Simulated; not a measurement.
**CH5AlSSi: two torsions**

How does the energy of CH5AlSSi, SMILES C=[SiH][AlH][SH] change over two coordinates at once? A grid of runs gives the map.

Computed with an electronic-structure code. Level: RKS BHLYP-D4/def2-SVP.

## 1. Where the work starts

SMILES `C=[SiH][AlH][SH]`, 9 atoms, charge 0, spin multiplicity 1.

Atoms are counted from 1 here; the program's logs count them from 0.

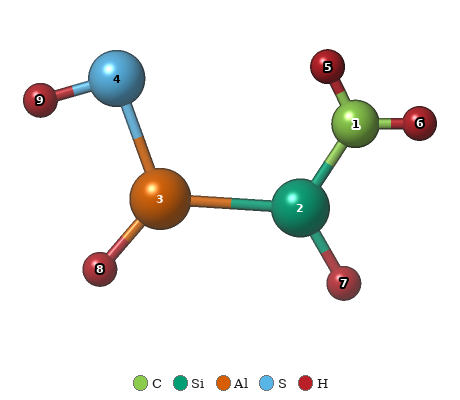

The starting geometry (carbon green, silicon teal, aluminium orange, sulfur blue, hydrogen red); atoms are numbered from 1 in the order of the file.

Coordinates:

```mol
CH5AlSSi
  3D, bonds by distance, orders not assigned

  9  8  0  0  0  0  0  0  0  0999 V2000
   -0.4655    1.2631   -1.5927 C   0  0
    0.8959    0.5298   -0.7922 Si  0  0
    0.5204   -0.8753    1.1349 Al  0  0
   -1.6126   -1.2438    1.5559 S   0  0
   -1.4964    1.0908   -1.2399 H   0  0
   -0.3732    1.9258   -2.4685 H   0  0
    2.2627    0.8252   -1.3491 H   0  0
    1.6307   -1.5256    2.0811 H   0  0
   -1.3620   -1.9900    2.6704 H   0  0
  1  2  8  0
  1  5  8  0
  1  6  8  0
  2  3  8  0
  2  7  8  0
  3  4  8  0
  3  8  8  0
  4  9  8  0
M  END
```

This geometry comes from a loose relaxation at PBE in a small basis, which is not shown.

## 2. Relaxing the molecule

Contents of input.yaml:

```yaml
crystal:
  periodic: [false, false, false]
  atoms:
    - { symbol: C, position_ang: [-0.465474, 1.263135, -1.592651] }
    - { symbol: Si, position_ang: [0.895856, 0.529795, -0.792222] }
    - { symbol: Al, position_ang: [0.520395, -0.875297, 1.134885] }
    - { symbol: S, position_ang: [-1.612646, -1.243841, 1.555947] }
    - { symbol: H, position_ang: [-1.496395, 1.090833, -1.239855] }
    - { symbol: H, position_ang: [-0.373176, 1.925768, -2.468519] }
    - { symbol: H, position_ang: [2.262731, 0.825191, -1.349095] }
    - { symbol: H, position_ang: [1.630688, -1.525601, 2.081057] }
    - { symbol: H, position_ang: [-1.361978, -1.989982, 2.670442] }
basis:
  gaussian: { orbitals: def2-SVP }
hamiltonian:
  xc: { name: BHLYP }
  dispersion: d4
output:
  forces: true
relax:
  f_tol: 0.003
  max_steps: 120
```

Run with:

```sh
> dft run input.yaml --threads 1 --pin off --max-ram 2560MiB --backend cpu --events-out ev --progress --plain --runs-dir out
```

Standard output:

```text
Warning: RAYON_NUM_THREADS=1 ignored (pool sized by the plan → 1); use --threads N
The last accepted step is kept in <dir> (removed where the run ends without a failure and the disk answers)
Engine: dft, aarch64-unknown-linux-gnu
Functional definition: BHLYP
  parameter a = 0.5
  exchange = (1 - a)*b88_x + a*exact_x
  correlation = lyp_c
959 factors; integrals over basis functions are off by at most 2.7e-4 eV
mean field evaluation 1: about -26412.5900 eV, gradient 4.4e1 eV
mean field evaluation 2: about -26405.1423 eV, gradient 6.1e1 eV
mean field evaluation 4: about -26418.4065 eV, gradient 1.9e0 eV
mean field evaluation 8: about -26418.4345 eV, gradient 2.4e-1 eV
mean field evaluation 16: about -26418.4347 eV, gradient 3.8e-5 eV
mean field -26418.43465016 eV, -970.8595663353 hartree, gradient 3.8e-5 eV, S^2 0.000000; 0 other end points of the search recorded, 0 dependent functions left out
the calculation of the forces begins
reference -26418.43483645 eV, -970.8595731811 hartree; 27, 27 occupied and 66, 66 virtual orbitals, 959 factors
relax step   1: F+E_penalty+E_count = -26418.75229045 eV  Δ(F+E_penalty+E_count) = +0.000e0 eV  max|allowed force component| = 5.312e-1 eV/Å  Δτ_max = 0.0000 Å  (28 SCF iters, accepted)
these checks for a lower state are left out or cut short: starts, cluster_reference, orbital_swaps, neighbouring_geometries, increment
959 factors; integrals over basis functions are off by at most 2.5e-4 eV
mean field -26418.46999807 eV, -970.8608653470 hartree, gradient 1.9e-5 eV, S^2 0.000000; 0 other end points of the search recorded, 0 dependent functions left out
the calculation of the forces begins
reference -26418.47018414 eV, -970.8608721847 hartree; 27, 27 occupied and 66, 66 virtual orbitals, 959 factors
relax step   2: F+E_penalty+E_count = -26418.78989406 eV  Δ(F+E_penalty+E_count) = -3.760e-2 eV  max|allowed force component| = 2.588e-1 eV/Å  Δτ_max = 0.0514 Å  (30 SCF iters, accepted)
these checks for a lower state are left out or cut short: starts, cluster_reference, orbital_swaps, neighbouring_geometries, increment
959 factors; integrals over basis functions are off by at most 2.5e-4 eV
mean field -26418.44961208 eV, -970.8601161757 hartree, gradient 1.1e-5 eV, S^2 0.000000; 0 other end points of the search recorded, 0 dependent functions left out
the calculation of the forces begins
reference -26418.44979760 eV, -970.8601229934 hartree; 27, 27 occupied and 66, 66 virtual orbitals, 959 factors
relax step   3: F+E_penalty+E_count = -26418.77086295 eV  Δ(F+E_penalty+E_count) = +1.903e-2 eV  max|allowed force component| = 6.469e-1 eV/Å  Δτ_max = 0.0811 Å  (30 SCF iters, rejected (line search))
these checks for a lower state are left out or cut short: starts, cluster_reference, orbital_swaps, neighbouring_geometries, increment
959 factors; integrals over basis functions are off by at most 2.5e-4 eV
mean field evaluation 32: about -26418.4508 eV, gradient 1.8e0 eV
mean field -26418.47677145 eV, -970.8611142641 hartree, gradient 1.8e-5 eV, S^2 0.000000; 0 other end points of the search recorded, 0 dependent functions left out
the calculation of the forces begins
reference -26418.47695734 eV, -970.8611210954 hartree; 27, 27 occupied and 66, 66 virtual orbitals, 959 factors
relax step   4: F+E_penalty+E_count = -26418.79651291 eV  Δ(F+E_penalty+E_count) = -6.619e-3 eV  max|allowed force component| = 7.347e-2 eV/Å  Δτ_max = 0.0406 Å  (30 SCF iters, accepted)
these checks for a lower state are left out or cut short: starts, cluster_reference, orbital_swaps, neighbouring_geometries, increment
959 factors; integrals over basis functions are off by at most 2.5e-4 eV
mean field -26418.47705943 eV, -970.8611248470 hartree, gradient 1.6e-5 eV, S^2 0.000000; 0 other end points of the search recorded, 0 dependent functions left out
the calculation of the forces begins
reference -26418.47724529 eV, -970.8611316773 hartree; 27, 27 occupied and 66, 66 virtual orbitals, 959 factors
relax step   5: F+E_penalty+E_count = -26418.79691122 eV  Δ(F+E_penalty+E_count) = -3.983e-4 eV  max|allowed force component| = 3.126e-2 eV/Å  Δτ_max = 0.0147 Å  (24 SCF iters, accepted)
these checks for a lower state are left out or cut short: starts, cluster_reference, orbital_swaps, neighbouring_geometries, increment
959 factors; integrals over basis functions are off by at most 2.5e-4 eV
mean field -26418.47702612 eV, -970.8611236228 hartree, gradient 1.1e-5 eV, S^2 0.000000; 0 other end points of the search recorded, 0 dependent functions left out
the calculation of the forces begins
reference -26418.47721196 eV, -970.8611304526 hartree; 27, 27 occupied and 66, 66 virtual orbitals, 959 factors
relax step   6: F+E_penalty+E_count = -26418.79703679 eV  Δ(F+E_penalty+E_count) = -1.256e-4 eV  max|allowed force component| = 2.331e-2 eV/Å  Δτ_max = 0.0064 Å  (24 SCF iters, accepted)
these checks for a lower state are left out or cut short: starts, cluster_reference, orbital_swaps, neighbouring_geometries, increment
959 factors; integrals over basis functions are off by at most 2.6e-4 eV
mean field -26418.47709971 eV, -970.8611263275 hartree, gradient 7.8e-6 eV, S^2 0.000000; 0 other end points of the search recorded, 0 dependent functions left out
the calculation of the forces begins
reference -26418.47728561 eV, -970.8611331589 hartree; 27, 27 occupied and 66, 66 virtual orbitals, 959 factors
relax step   7: F+E_penalty+E_count = -26418.79712004 eV  Δ(F+E_penalty+E_count) = -8.324e-5 eV  max|allowed force component| = 2.680e-2 eV/Å  Δτ_max = 0.0165 Å  (25 SCF iters, accepted)
these checks for a lower state are left out or cut short: starts, cluster_reference, orbital_swaps, neighbouring_geometries, increment
959 factors; integrals over basis functions are off by at most 2.5e-4 eV
mean field -26418.47705929 eV, -970.8611248419 hartree, gradient 2.5e-5 eV, S^2 0.000000; 0 other end points of the search recorded, 0 dependent functions left out
the calculation of the forces begins
reference -26418.47724515 eV, -970.8611316721 hartree; 27, 27 occupied and 66, 66 virtual orbitals, 959 factors
relax step   8: F+E_penalty+E_count = -26418.79720866 eV  Δ(F+E_penalty+E_count) = -8.862e-5 eV  max|allowed force component| = 1.509e-2 eV/Å  Δτ_max = 0.0049 Å  (23 SCF iters, accepted)
these checks for a lower state are left out or cut short: starts, cluster_reference, orbital_swaps, neighbouring_geometries, increment
959 factors; integrals over basis functions are off by at most 2.5e-4 eV
mean field evaluation 64: about -26418.4757 eV, gradient 6.4e-1 eV
mean field -26418.47713638 eV, -970.8611276751 hartree, gradient 8.5e-6 eV, S^2 0.000000; 0 other end points of the search recorded, 0 dependent functions left out
the calculation of the forces begins
reference -26418.47732228 eV, -970.8611345066 hartree; 27, 27 occupied and 66, 66 virtual orbitals, 959 factors
relax step   9: F+E_penalty+E_count = -26418.79736329 eV  Δ(F+E_penalty+E_count) = -1.546e-4 eV  max|allowed force component| = 3.525e-3 eV/Å  Δτ_max = 0.0190 Å  (26 SCF iters, accepted)
these checks for a lower state are left out or cut short: starts, cluster_reference, orbital_swaps, neighbouring_geometries, increment
959 factors; integrals over basis functions are off by at most 2.5e-4 eV
mean field -26418.47703896 eV, -970.8611240949 hartree, gradient 1.8e-5 eV, S^2 0.000000; 0 other end points of the search recorded, 0 dependent functions left out
the calculation of the forces begins
reference -26418.47722486 eV, -970.8611309266 hartree; 27, 27 occupied and 66, 66 virtual orbitals, 959 factors
relax step  10: F+E_penalty+E_count = -26418.79745279 eV  Δ(F+E_penalty+E_count) = -8.951e-5 eV  max|allowed force component| = 2.290e-2 eV/Å  Δτ_max = 0.0358 Å  (30 SCF iters, accepted)
these checks for a lower state are left out or cut short: starts, cluster_reference, orbital_swaps, neighbouring_geometries, increment
959 factors; integrals over basis functions are off by at most 2.5e-4 eV
mean field -26418.47715127 eV, -970.8611282221 hartree, gradient 1.8e-5 eV, S^2 0.000000; 0 other end points of the search recorded, 0 dependent functions left out
the calculation of the forces begins
reference -26418.47733721 eV, -970.8611350554 hartree; 27, 27 occupied and 66, 66 virtual orbitals, 959 factors
relax step  11: F+E_penalty+E_count = -26418.79742233 eV  Δ(F+E_penalty+E_count) = +3.046e-5 eV  max|allowed force component| = 3.505e-2 eV/Å  Δτ_max = 0.0268 Å  (30 SCF iters, rejected (line search))
these checks for a lower state are left out or cut short: starts, cluster_reference, orbital_swaps, neighbouring_geometries, increment
959 factors; integrals over basis functions are off by at most 2.5e-4 eV
mean field -26418.47729456 eV, -970.8611334881 hartree, gradient 2.1e-5 eV, S^2 0.000000; 0 other end points of the search recorded, 0 dependent functions left out
the calculation of the forces begins
reference -26418.47748056 eV, -970.8611403232 hartree; 27, 27 occupied and 66, 66 virtual orbitals, 959 factors
relax step  12: F+E_penalty+E_count = -26418.79750228 eV  Δ(F+E_penalty+E_count) = -4.949e-5 eV  max|allowed force component| = 1.322e-2 eV/Å  Δτ_max = 0.0132 Å  (26 SCF iters, accepted)
these checks for a lower state are left out or cut short: starts, cluster_reference, orbital_swaps, neighbouring_geometries, increment
959 factors; integrals over basis functions are off by at most 2.5e-4 eV
mean field -26418.47727326 eV, -970.8611327051 hartree, gradient 1.4e-5 eV, S^2 0.000000; 0 other end points of the search recorded, 0 dependent functions left out
the calculation of the forces begins
reference -26418.47745924 eV, -970.8611395399 hartree; 27, 27 occupied and 66, 66 virtual orbitals, 959 factors
relax step  13: F+E_penalty+E_count = -26418.79751467 eV  Δ(F+E_penalty+E_count) = -1.239e-5 eV  max|allowed force component| = 1.563e-2 eV/Å  Δτ_max = 0.0070 Å  (25 SCF iters, accepted)
these checks for a lower state are left out or cut short: starts, cluster_reference, orbital_swaps, neighbouring_geometries, increment
959 factors; integrals over basis functions are off by at most 2.5e-4 eV
mean field evaluation 96: about -26418.4773 eV, gradient 6.2e-2 eV
mean field -26418.47727852 eV, -970.8611328984 hartree, gradient 3.9e-5 eV, S^2 0.000000; 0 other end points of the search recorded, 0 dependent functions left out
the calculation of the forces begins
reference -26418.47746449 eV, -970.8611397328 hartree; 27, 27 occupied and 66, 66 virtual orbitals, 959 factors
relax step  14: F+E_penalty+E_count = -26418.79752626 eV  Δ(F+E_penalty+E_count) = -1.159e-5 eV  max|allowed force component| = 7.739e-3 eV/Å  Δτ_max = 0.0013 Å  (20 SCF iters, accepted)
these checks for a lower state are left out or cut short: starts, cluster_reference, orbital_swaps, neighbouring_geometries, increment
959 factors; integrals over basis functions are off by at most 2.5e-4 eV
mean field -26418.47728528 eV, -970.8611331470 hartree, gradient 4.2e-5 eV, S^2 0.000000; 0 other end points of the search recorded, 0 dependent functions left out
the calculation of the forces begins
reference -26418.47747126 eV, -970.8611399816 hartree; 27, 27 occupied and 66, 66 virtual orbitals, 959 factors
relax step  15: F+E_penalty+E_count = -26418.79753145 eV  Δ(F+E_penalty+E_count) = -5.192e-6 eV  max|allowed force component| = 5.992e-4 eV/Å  Δτ_max = 0.0015 Å  (20 SCF iters, accepted)
959 factors; integrals over basis functions are off by at most 2.5e-4 eV
mean field -26418.47728528 eV, -970.8611331470 hartree, gradient 4.2e-5 eV, S^2 0.000000; 1 other end points of the search recorded, 0 dependent functions left out
the calculation of the forces begins
reference -26418.47747126 eV, -970.8611399816 hartree; 27, 27 occupied and 66, 66 virtual orbitals, 959 factors
Total energy: -26418.79771743 eV, -970.8729088111 hartree
Atom 0 at    -0.455702     1.233026    -1.590072 Å, force    -0.000310     0.000218    -0.000349 eV/Å
Atom 1 at     0.893519     0.555489    -0.778243 Å, force     0.000599     0.000350    -0.000421 eV/Å
Atom 2 at     0.515284    -0.874211     1.118468 Å, force     0.000031    -0.000404     0.000434 eV/Å
Atom 3 at    -1.590923    -1.164802     1.607672 Å, force     0.000033     0.000057     0.000073 eV/Å
Atom 4 at    -1.472218     1.028381    -1.264160 Å, force    -0.000266    -0.000023    -0.000093 eV/Å
Atom 5 at    -0.377278     1.888353    -2.453619 Å, force    -0.000023    -0.000105     0.000155 eV/Å
Atom 6 at     2.244871     0.884256    -1.285622 Å, force     0.000071    -0.000059     0.000243 eV/Å
Atom 7 at     1.617447    -1.578608     1.987324 Å, force    -0.000092    -0.000015    -0.000152 eV/Å
Atom 8 at    -1.374998    -1.971883     2.658239 Å, force    -0.000042    -0.000018     0.000110 eV/Å
Dipole moment:     0.214835    -0.139655     0.172212 e Å
```

Run time: 58 s. Hardware: 1 thread of Arm Neoverse V2, shared host; peak memory 0.18 GiB.

The steps of the relaxation: (the energy doesn't fall at every step)

```csv
step,energy from step 1 (eV),largest force component (eV/Å)
1,0.0000,0.5312
2,-0.0376,0.2588
3,-0.0186,0.6469
4,-0.0442,0.0735
5,-0.0446,0.0313
6,-0.0447,0.0233
7,-0.0448,0.0268
8,-0.0449,0.0151
9,-0.0451,0.0035
10,-0.0452,0.0229
11,-0.0451,0.0351
12,-0.0452,0.0132
13,-0.0452,0.0156
14,-0.0452,0.0077
15,-0.0452,0.0006
```

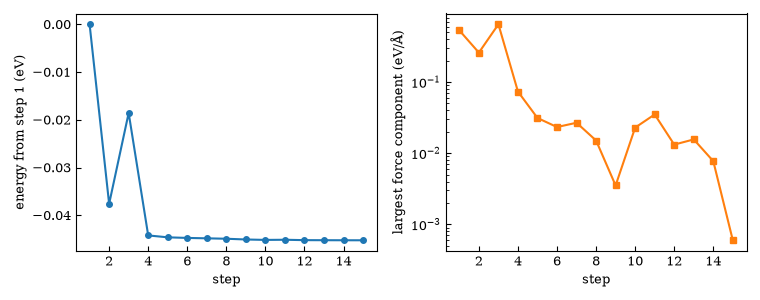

Energy and force, step by step.

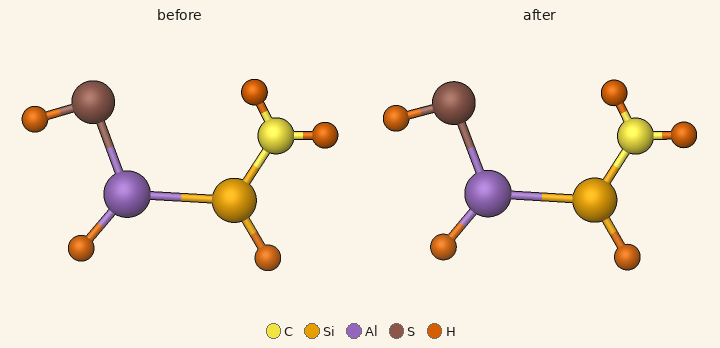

The geometry before (left) and after (right).

Close pairs (by a distance rule), those that changed most:

```csv
bond,before (Å),after (Å),change (Å)
C1–Si2,1.741,1.714,-0.027
Al3–H8,1.597,1.570,-0.027
Si2–H7,1.505,1.480,-0.025
Al3–S4,2.205,2.182,-0.024
S4–H9,1.364,1.342,-0.022
C1–H5,1.103,1.087,-0.016
C1–H6,1.102,1.087,-0.015
Si2–Al3,2.414,2.405,-0.009
```

## 3. Plan of the scan

The axes are (1) dihedral C1–Si2–Al3–S4: 10 values from −180 to 144 °, periodic; (2) dihedral Si2–Al3–S4–H9: 10 values from −180 to 144 °, periodic.

Nothing else is relaxed (all other coordinates rigid). Energies count from the relaxed molecule at the same level. Points are written as (first, second).

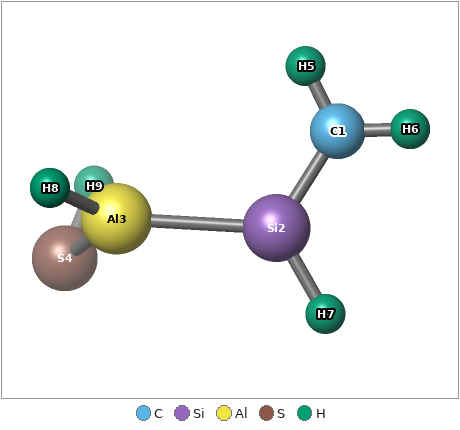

The geometry at (108°, −72°).

Of the runs on the grid, 3 are shown in the steps below; the others differ only in the two coordinates.

## 4. The run at (108°, −72°)

Contents of input.yaml:

```yaml
crystal:
  periodic: [false, false, false]
  atoms:
    - { symbol: C, position_ang: [-0.455702, 1.233026, -1.590072] }
    - { symbol: Si, position_ang: [0.893519, 0.555489, -0.778243] }
    - { symbol: Al, position_ang: [0.515284, -0.874211, 1.118468] }
    - { symbol: S, position_ang: [0.917537, -2.984219, 0.736462] }
    - { symbol: H, position_ang: [-1.472218, 1.028381, -1.26416] }
    - { symbol: H, position_ang: [-0.377278, 1.888353, -2.453619] }
    - { symbol: H, position_ang: [2.244871, 0.884256, -1.285622] }
    - { symbol: H, position_ang: [0.02456, -0.423472, 2.540394] }
    - { symbol: H, position_ang: [-0.158335, -3.187962, -0.039866] }
basis:
  gaussian: { orbitals: def2-SVP }
hamiltonian:
  xc: { name: BHLYP }
  dispersion: d4
output:
  forces: true
```

Run with:

```sh
> dft run input.yaml --threads 1 --pin off --max-ram 2560MiB --backend cpu --events-out ev --progress --plain --runs-dir out
```

Standard output:

```text
Warning: RAYON_NUM_THREADS=1 ignored (pool sized by the plan → 1); use --threads N
[... 5 set-up lines as earlier in the session ...]
893 factors; integrals over basis functions are off by at most 1.2e-3 eV
mean field evaluation 1: about -26412.1309 eV, gradient 4.5e1 eV
mean field evaluation 2: about -26405.9698 eV, gradient 5.9e1 eV
mean field evaluation 4: about -26417.9043 eV, gradient 2.2e0 eV
mean field evaluation 8: about -26418.0722 eV, gradient 2.3e-1 eV
mean field evaluation 16: about -26418.0724 eV, gradient 7.2e-5 eV
mean field -26418.07239414 eV, -970.8462536719 hartree, gradient 7.2e-5 eV, S^2 0.000000; 0 other end points of the search recorded, 0 dependent functions left out
the calculation of the forces begins
reference -26418.07258129 eV, -970.8462605495 hartree; 27, 27 occupied and 66, 66 virtual orbitals, 893 factors
Total energy: -26418.38517705 eV, -970.8577482320 hartree
Atom 0 at    -0.455702     1.233026    -1.590072 Å, force     0.105075     0.043207     0.051425 eV/Å
Atom 1 at     0.893519     0.555489    -0.778243 Å, force    -0.214655     0.311475    -0.073632 eV/Å
Atom 2 at     0.515284    -0.874211     1.118468 Å, force    -0.086497     0.159486     0.017385 eV/Å
Atom 3 at     0.917537    -2.984219     0.736462 Å, force     0.103298    -0.636437     0.203367 eV/Å
Atom 4 at    -1.472218     1.028381    -1.264160 Å, force    -0.013181     0.046225    -0.001964 eV/Å
Atom 5 at    -0.377278     1.888353    -2.453619 Å, force    -0.016549    -0.072013    -0.053973 eV/Å
Atom 6 at     2.244871     0.884256    -1.285622 Å, force     0.023327    -0.047210    -0.002451 eV/Å
Atom 7 at     0.024560    -0.423472     2.540394 Å, force     0.055153     0.058629    -0.007282 eV/Å
Atom 8 at    -0.158335    -3.187962    -0.039866 Å, force     0.044028     0.136636    -0.132877 eV/Å
Dipole moment:    -0.080409     0.054964     0.050208 e Å
```

Run time: 3.3 s. Hardware: 1 thread of Arm Neoverse V2, shared host; peak memory 0.17 GiB.

That is 0.413 eV from the zero.

## 5. The run at (0°, −180°)

Contents of input.yaml:

```yaml
crystal:
  periodic: [false, false, false]
  atoms:
    - { symbol: C, position_ang: [-0.455702, 1.233026, -1.590072] }
    - { symbol: Si, position_ang: [0.893519, 0.555489, -0.778243] }
    - { symbol: Al, position_ang: [0.515284, -0.874211, 1.118468] }
    - { symbol: S, position_ang: [-1.590688, -1.159092, 1.612022] }
    - { symbol: H, position_ang: [-1.472218, 1.028381, -1.26416] }
    - { symbol: H, position_ang: [-0.377278, 1.888353, -2.453619] }
    - { symbol: H, position_ang: [2.244871, 0.884256, -1.285622] }
    - { symbol: H, position_ang: [1.617298, -1.582234, 1.984562] }
    - { symbol: H, position_ang: [-1.374847, -1.968248, 2.661011] }
basis:
  gaussian: { orbitals: def2-SVP }
hamiltonian:
  xc: { name: BHLYP }
  dispersion: d4
output:
  forces: true
```

Run with:

```sh
> dft run input.yaml --threads 1 --pin off --max-ram 2560MiB --backend cpu --events-out ev --progress --plain --runs-dir out
```

Standard output:

```text
Warning: RAYON_NUM_THREADS=1 ignored (pool sized by the plan → 1); use --threads N
[... 5 set-up lines as earlier in the session ...]
896 factors; integrals over basis functions are off by at most 1.1e-3 eV
mean field evaluation 1: about -26412.4497 eV, gradient 4.5e1 eV
mean field evaluation 2: about -26405.4523 eV, gradient 6.1e1 eV
mean field evaluation 4: about -26418.3146 eV, gradient 1.8e0 eV
mean field evaluation 8: about -26418.4770 eV, gradient 2.6e-1 eV
mean field evaluation 16: about -26418.4773 eV, gradient 1.1e-4 eV
mean field -26418.47727423 eV, -970.8611327410 hartree, gradient 2.5e-5 eV, S^2 0.000000; 0 other end points of the search recorded, 0 dependent functions left out
the calculation of the forces begins
reference -26418.47746027 eV, -970.8611395777 hartree; 27, 27 occupied and 66, 66 virtual orbitals, 896 factors
Total energy: -26418.79770654 eV, -970.8729084111 hartree
Atom 0 at    -0.455702     1.233026    -1.590072 Å, force    -0.000299     0.000426    -0.000210 eV/Å
Atom 1 at     0.893519     0.555489    -0.778243 Å, force     0.000608     0.000533    -0.000303 eV/Å
Atom 2 at     0.515284    -0.874211     1.118468 Å, force     0.000034    -0.000354     0.000481 eV/Å
Atom 3 at    -1.590688    -1.159092     1.612022 Å, force     0.000021    -0.000081     0.000021 eV/Å
Atom 4 at    -1.472218     1.028381    -1.264160 Å, force    -0.000268    -0.000019    -0.000087 eV/Å
Atom 5 at    -0.377278     1.888353    -2.453619 Å, force    -0.000029    -0.000245     0.000062 eV/Å
Atom 6 at     2.244871     0.884256    -1.285622 Å, force     0.000074    -0.000256     0.000090 eV/Å
Atom 7 at     1.617298    -1.582234     1.984562 Å, force    -0.000092     0.000038    -0.000116 eV/Å
Atom 8 at    -1.374847    -1.968248     2.661011 Å, force    -0.000050    -0.000042     0.000062 eV/Å
Dipole moment:     0.214806    -0.140297     0.171721 e Å
```

It took 3.3 s on 1 thread of Arm Neoverse V2, shared host; peak memory 0.17 GiB.

That is 0.000 eV from the zero.

[end of part 1 of 2]
